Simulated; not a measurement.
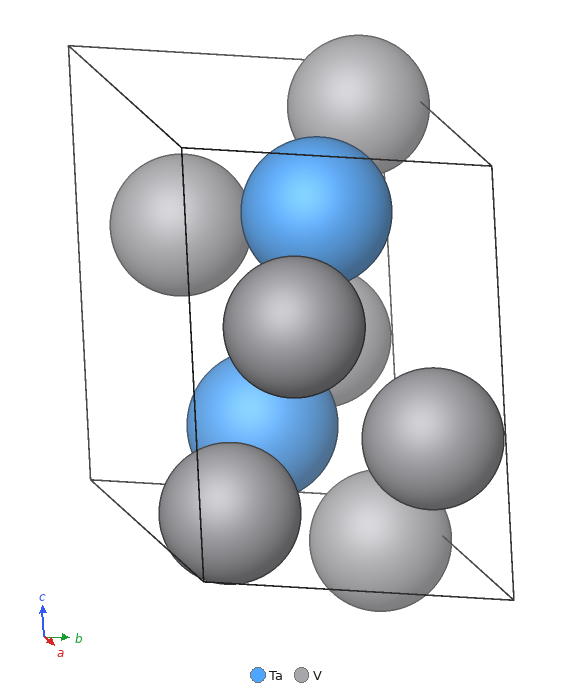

Crystal structure, spheres-only style, seen slightly off an axis. One simulation cell is framed, with atoms on its boundary repeated.

```
CELL_PARAMETERS angstrom
4.64181 -0.52907 -0.98936
-1.10537 4.16995 -0.58795
0.09496 0.05483 4.92085
ATOMIC_POSITIONS crystal
Ta 0.62223 0.55715 0.78608
Ta 0.33990 0.44634 0.22466
V 0.03879 0.32121 0.60964
V 0.98849 0.76911 0.35931
V 0.20279 0.85693 0.94455
V 0.75612 0.18131 0.10812
```

Results below were computed with DFT, PAW plane waves, r2SCAN; the settings were wavefunction cutoff 500 eV, a 4×5×4 sampling of the Brillouin zone, tetrahedron occupations, collinear spins. The state is ferrimagnetic.

Q: How charged are the atoms, by the Bader scheme?

A: Ta -0.21 to -0.17 e; V -0.02 to +0.22 e. Little charge moves, as in a metallic or covalent solid.

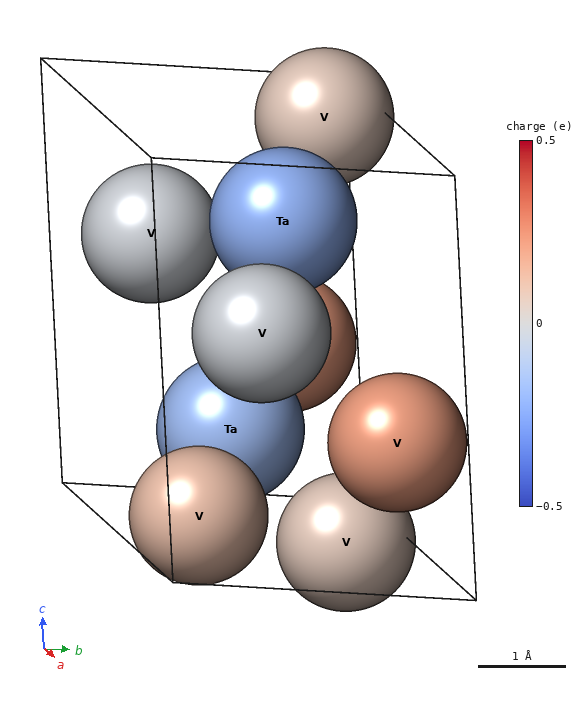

The atoms coloured by those charges.

Note that this is a made-up disordered cell, and that it hasn't been relaxed. An electronic-structure calculation with the program was run on it.

Run time: the run behind this (6 atoms in its input) took 7.5 min on one thread (processor not recorded). The program was a development build.
